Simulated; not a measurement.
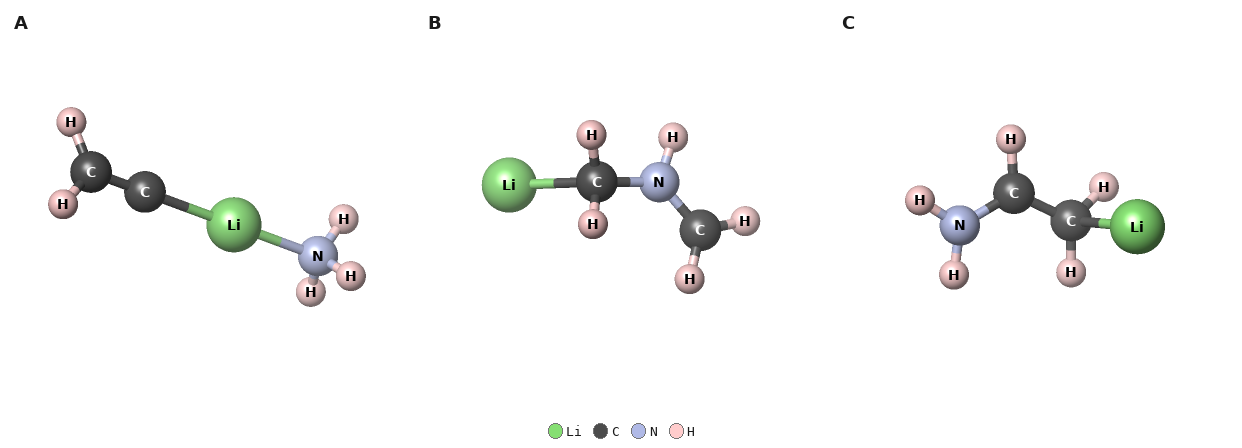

3 stationary structures of one formula. Charge +1, singlet. Geometries: PBE0-D4/def2-TZVP. Electronic energies: RHF-CCSD(T) (frozen core)/def2-TZVPP, without zero-point energy. No frequency run is at hand to confirm each as a minimum. Each is one conformer, not always the lowest.

Which structure is the most stable?

Answer. C is lowest; B lies 124.0 kJ/mol above it, A lies 168.5 kJ/mol above it.

Run times: 3 timed runs behind this (CCSD(T)/def2-TZVPP; inputs of 9 atoms) needed 25 to 26 s of wall time each, on 2 threads of AMD EPYC 9R14. The hosts were shared, so the times are rough. The program was a development build.
